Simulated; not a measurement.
# Layer-resolved density of states of 1T-BiSI bilayer

The density of states of 1T-BiSI bilayer, projected onto the atoms of each layer (PBEsol-D3(BJ), 12 × 12 k-points in the plane). Symbols along the top name the layers, the dashed line is the valence edge. The brightest or darkest 1 % of values share one colour.

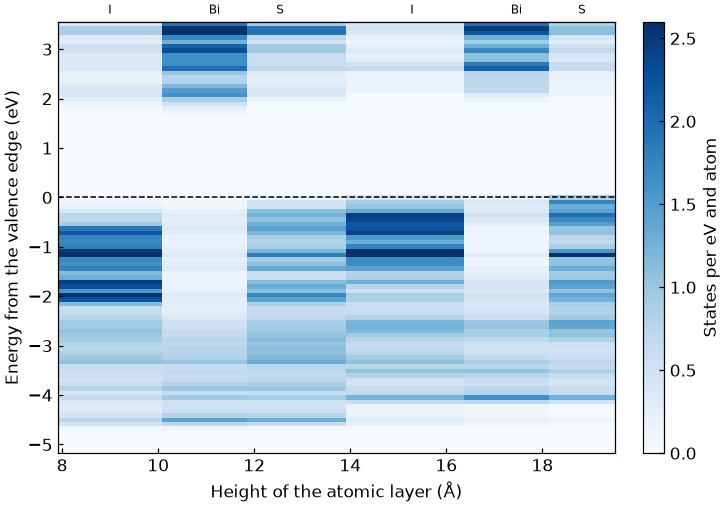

On this mesh of k-points the gap is 1.65 eV, and no layer has states in it. In the top 1 eV of the valence band the I layer at 15.3 Å has the most states per atom (1.66 per eV), in the lowest 1 eV of the conduction band the Bi layer at 11.2 Å (0.90). Only some of the empty bands were computed, so the map stops below the last of them and may lack states near its top. Spin–orbit coupling is left out. Whether such a sheet can be made isn't tested here.

Run time: 17 s on 4 threads of Intel Xeon 6975P-C (Granite Rapids), shared host (SCF, bands and DOS, PBEsol-D3(BJ), BiSI, 6 atoms, k-mesh 12×12×1, cutoff 420 eV).
